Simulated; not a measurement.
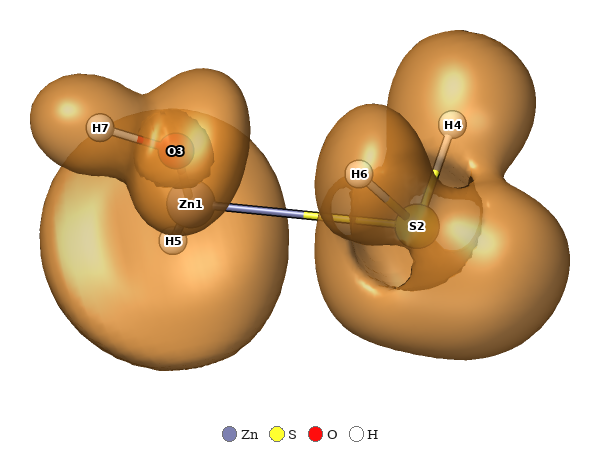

*H$_{4}$OSZn. Isosurface of the electron localisation function at 0.75 (orange), seen from one side. Core shells and regions of very low density are left out.*

The product side of a reaction path; geometry: PBE0-D4/def2-TZVP.

The calculation used an electronic-structure code, RKS PBE0-D4/def2-TZVPP.

```xyz
7

Zn   -0.0600    1.1831   -0.0139
S     0.9425   -1.1305    1.0590
O    -0.3670    0.0537   -1.4026
H    -0.1747   -1.4358    1.7382
H     0.0323    2.3721    0.9422
H     0.3988   -1.4629   -0.1334
H    -0.7719    0.4203   -2.1894
```

### Where are the electrons localised?

At this value the surface marks out one region around a hydrogen nucleus, one joined region spread over several atoms (H, O), in which their bonds and any lone pairs are merged and one joined region spread over several atoms (H, S), in which their bonds and any lone pairs are merged.

Values along some short contacts:
Zn–O (1.82 Å): the ELF peaks at about 0.85 in the valence shell of O, 0.6 Å from its nucleus, and is about 0.20 at the midpoint. Zn–S (2.74 Å): the ELF peaks at about 0.90 in the valence shell of S, 0.9 Å from its nucleus, and drops to about 0.10 between the two atoms.

Time and hardware: the PBE0-D4/def2-TZVPP run behind this (7 atoms in its input) needed 2.1 s (wall time) on 4 threads of Arm Neoverse V1. The command was `dft run in.yaml --threads 4 --pin off --events-out ev --progress --plain --max-ram 9574MiB`. The host was shared with other jobs. The program was a development build.
